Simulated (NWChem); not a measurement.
Run report: C$_{3}$H$_{4}$F$_{2}$, single-point calculation (part 1 of 2)

C$_{3}$H$_{4}$F$_{2}$, computed with MP2/def2-SVP, RHF (NWChem 7.3.0).

A bond length was changed on purpose from its optimised value.

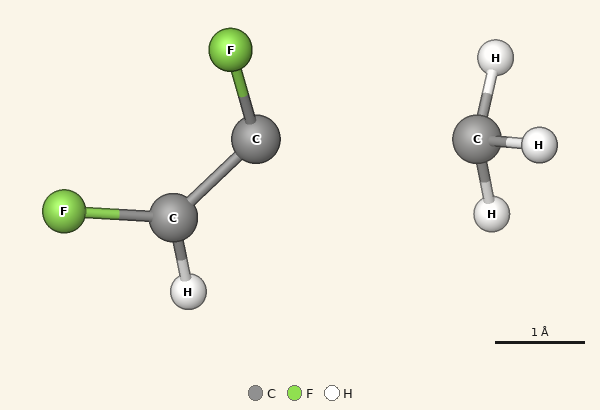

Fig. 1: The structure (ball-and-stick view, seen at a tilt). Sticks are drawn by distance; a stretched bond gets none, so the picture shows separate pieces. Bond lengths as drawn: C–C 1.32 Å, C–F 1.33 to 1.34 Å and C–H 1.08 to 1.09 Å.

Key numbers

| quantity | value |
| --- | --- |
| outcome | converged |
| total energy | −315.114994 hartree |
| SCF energy | −314.326078 hartree |
| correlation energy | −0.788917 hartree |
| basis functions | 90 |
| HOMO of the SCF reference | −10.03 eV |
| LUMO of the SCF reference | 0.56 eV |
| hardware | 1 thread of Intel Xeon @ 2.50GHz (Skylake/Cascade Lake), 16 GiB of memory available, shared host |
| wall time | 17 s |
| peak memory | 0.25 GiB |

The input
```
start c3h4f2
title "C3H4F2 mp2"
memory stack 880 mb heap 220 mb global 1100 mb
geometry units angstroms noautosym nocenter noautoz
load c3h4f2.xyz
end
basis "ao basis" spherical bse
* library def2-SVP
end
scf
thresh 1e-08
maxiter 80
print medium
end
mp2
freeze core 5
tight
end
task mp2 energy
```

File c3h4f2.xyz
```
9
C3H4F2 mp2
C      1.283740    -1.210874     1.501808
C      0.118800     0.302000    -0.350000
F      0.973700     0.962100    -1.142100
C     -1.184900     0.440400    -0.533100
F     -1.690600     1.221500    -1.488200
H      1.923440    -1.963974     1.033708
H      1.910340    -0.599474     2.156808
H      0.534440    -1.718174     2.109408
H     -1.924000    -0.065400     0.072700
```

Run as:
```bash
nwchem c3h4f2.nw > c3h4f2.out
```

Output
```
Northwest Computational Chemistry Package (NWChem) 7.3.0
             --------------------------------------------------------

           Job information
           ---------------

    nwchem branch   = 7.3.0
    use scalapack   = T
    input           = c3h4f2.nw
    prefix          = c3h4f2.
    data base       = ./c3h4f2.db
    status          = startup
    nproc           =        1

           Memory information
           ------------------

    heap     =     28835840 doubles =      220.0 Mbytes
    stack    =    115343357 doubles =      880.0 Mbytes
    global   =    144179200 doubles =     1100.0 Mbytes (distinct from heap & stack)
    total    =    288358397 doubles =     2200.0 Mbytes
    verify   = yes
    hardfail = no

           Directory information
           ---------------------

  0 permanent = .
  0 scratch   = .

                                NWChem Input Module
                                -------------------

                                    C3H4F2 mp2
                                    ----------

 Scaling coordinates for geometry "geometry" by  1.889725989
 (inverse scale =  0.529177249)

                             Geometry "geometry" -> ""
                             -------------------------

 Output coordinates in angstroms (scale by  1.889725989 to convert to a.u.)

  No.       Tag          Charge          X              Y              Z
 ---- ---------------- ---------- -------------- -------------- --------------
    1 C                    6.0000     1.28374000    -1.21087400     1.50180800
    2 C                    6.0000     0.11880000     0.30200000    -0.35000000
    3 F                    9.0000     0.97370000     0.96210000    -1.14210000
    4 C                    6.0000    -1.18490000     0.44040000    -0.53310000
    5 F                    9.0000    -1.69060000     1.22150000    -1.48820000
    6 H                    1.0000     1.92344000    -1.96397400     1.03370800
    7 H                    1.0000     1.91034000    -0.59947400     2.15680800
    8 H                    1.0000     0.53444000    -1.71817400     2.10940800
    9 H                    1.0000    -1.92400000    -0.06540000     0.07270000

      Atomic Mass
      -----------

      C                 12.000000
      F                 18.998400
      H                  1.007825

 Effective nuclear repulsion energy (a.u.)     155.0705738672

            Nuclear Dipole moment (a.u.)
            ----------------------------
        X                 Y               Z
 ---------------- ---------------- ----------------
    -5.1061152102    23.6112456150   -27.5669976885

            XYZ format geometry
            -------------------
     9
 geometry
 C                     1.28374000    -1.21087400     1.50180800
 C                     0.11880000     0.30200000    -0.35000000
 F                     0.97370000     0.96210000    -1.14210000
 C                    -1.18490000     0.44040000    -0.53310000
 F                    -1.69060000     1.22150000    -1.48820000
 H                     1.92344000    -1.96397400     1.03370800
 H                     1.91034000    -0.59947400     2.15680800
 H                     0.53444000    -1.71817400     2.10940800
 H                    -1.92400000    -0.06540000     0.07270000

 ==============================================================================
                                internuclear distances
 ------------------------------------------------------------------------------
       center one      |      center two      | atomic units |  angstroms
 ------------------------------------------------------------------------------
    3 F                |   2 C                |     2.53111  |     1.33941
    4 C                |   2 C                |     2.50152  |     1.32375
    5 F                |   4 C                |     2.51984  |     1.33344
    6 H                |   1 C                |     2.06620  |     1.09339
    7 H                |   1 C                |     2.06617  |     1.09337
    8 H                |   1 C                |     2.05970  |     1.08995
    9 H                |   4 C                |     2.04326  |     1.08125
 ------------------------------------------------------------------------------
                         number of included internuclear distances:          7
 ==============================================================================

 ==============================================================================
                                 internuclear angles
 ------------------------------------------------------------------------------
        center 1       |       center 2       |       center 3       |  degrees
 ------------------------------------------------------------------------------
    6 H                |   1 C                |   7 H                |   107.84
    6 H                |   1 C                |   8 H                |   108.68
    7 H                |   1 C                |   8 H                |   108.68
    3 F                |   2 C                |   4 C                |   119.69
    2 C                |   4 C                |   5 F                |   122.26
    2 C                |   4 C                |   9 H                |   123.15
    5 F                |   4 C                |   9 H                |   114.59
 ------------------------------------------------------------------------------
                            number of included internuclear angles:          7
 ==============================================================================

 Summary of "ao basis" -> "" (spherical)
 ------------------------------------------------------------------------------
       Tag                 Description            Shells   Functions and Types
 ---------------- ------------------------------  ------  ---------------------
 *                          def2-SVP                  on all atoms

                      Basis "ao basis" -> "ao basis" (spherical)
                      -----
  [basis functions not shown]

 Summary of "ao basis" -> "ao basis" (spherical)
 ------------------------------------------------------------------------------
       Tag                 Description            Shells   Functions and Types
 ---------------- ------------------------------  ------  ---------------------
 C                          def2-SVP                 6       14   3s2p1d
 F                          def2-SVP                 6       14   3s2p1d
 H                          def2-SVP                 3        5   2s1p

                                 NWChem SCF Module
                                 -----------------

                                    C3H4F2 mp2

  ao basis        = "ao basis"
  functions       =    90
  atoms           =     9
  closed shells   =    20
  open shells     =     0
  charge          =   0.00
  wavefunction    = RHF
  input vectors   = atomic
  output vectors  = ./c3h4f2.movecs
  use symmetry    = F
  symmetry adapt  = F

 Summary of "ao basis" -> "ao basis" (spherical)
 ------------------------------------------------------------------------------
       Tag                 Description            Shells   Functions and Types
 ---------------- ------------------------------  ------  ---------------------
 C                          def2-SVP                 6       14   3s2p1d
 F                          def2-SVP                 6       14   3s2p1d
 H                          def2-SVP                 3        5   2s1p

 Forming initial guess at       0.1s

      Superposition of Atomic Density Guess
      -------------------------------------

 Sum of atomic energies:        -313.45657035

      Non-variational initial energy
      ------------------------------

 Total energy =    -315.024171
 1-e energy   =    -739.237284
 2-e energy   =     269.142540
 HOMO         =      -0.248336
 LUMO         =      -0.120762

 Starting SCF solution at       0.3s

 ----------------------------------------------
         Quadratically convergent ROHF

 Convergence threshold     :          1.000E-08
 Maximum no. of iterations :           80
 Final Fock-matrix accuracy:          1.000E-10
 ----------------------------------------------

              iter       energy          gnorm     gmax       time
             ----- ------------------- --------- --------- --------
                 1     -314.2425438389  1.06D+00  2.24D-01      0.8
                 2     -314.3110185883  3.91D-01  7.74D-02      1.9
                 3     -314.3259361999  3.58D-02  5.88D-03      3.4
                 4     -314.3260774700  5.30D-04  9.95D-05      5.5
                 5     -314.3260775089  9.56D-08  2.72D-08      9.8
                 6     -314.3260775089  8.46D-10  4.65D-10     12.6

       Final RHF  results
       ------------------

         Total SCF energy =   -314.326077508918
      One-electron energy =   -741.495914839578
      Two-electron energy =    272.099263463426
 Nuclear repulsion energy =    155.070573867234

        Time for solution =     12.3s

             Final eigenvalues
             -----------------

              1
    1  -26.2999
    2  -26.2914
    3  -11.3540
    4  -11.3457
    5  -11.3182
    6   -1.6037
    7   -1.5879
    8   -1.0235
    9   -0.9580
   10   -0.8192
   11   -0.7406
   12   -0.7276
   13   -0.6994
   14   -0.6725
   15   -0.6643
   16   -0.6122
   17   -0.6085
   18   -0.5769
   19   -0.3768
   20   -0.3684
   21    0.0206
   22    0.1685
   23    0.1962
   24    0.2214
   25    0.2398
   26    0.2460
   27    0.2777
   28    0.4540
   29    0.5374
   30    0.5448

                       ROHF Final Molecular Orbital Analysis
                       -------------------------------------

 Vector    8  Occ=2.000000D+00  E=-1.023467D+00
              MO Center= -6.0D-01,  4.7D-01, -5.6D-01, r^2= 1.4D+00
   Bfn.  Coefficient  Atom+Function         Bfn.  Coefficient  Atom+Function
  ----- ------------  ---------------      ----- ------------  ---------------
    44      0.404269  4 C  s                 16      0.366475  2 C  s
    43     -0.200940  4 C  s                 18     -0.181356  2 C  px
    15     -0.177599  2 C  s

 Vector    9  Occ=2.000000D+00  E=-9.580160D-01
              MO Center=  1.4D+00, -1.3D+00,  1.6D+00, r^2= 1.1D+00
   Bfn.  Coefficient  Atom+Function         Bfn.  Coefficient  Atom+Function
  ----- ------------  ---------------      ----- ------------  ---------------
     2      0.492039  1 C  s                  1     -0.246448  1 C  s
    81      0.203780  8 H  s                 71      0.201662  6 H  s
    76      0.201670  7 H  s                  3      0.172835  1 C  s

 Vector   10  Occ=2.000000D+00  E=-8.191747D-01
              MO Center= -5.1D-01,  8.1D-01, -9.8D-01, r^2= 2.6D+00
   Bfn.  Coefficient  Atom+Function         Bfn.  Coefficient  Atom+Function
  ----- ------------  ---------------      ----- ------------  ---------------
    16      0.253983  2 C  s                 62      0.237453  5 F  pz
    32      0.232985  3 F  px                44     -0.226083  4 C  s
    46      0.201090  4 C  px                34     -0.195873  3 F  pz
    61     -0.195614  5 F  py                86     -0.177422  9 H  s
    33      0.163432  3 F  py
```
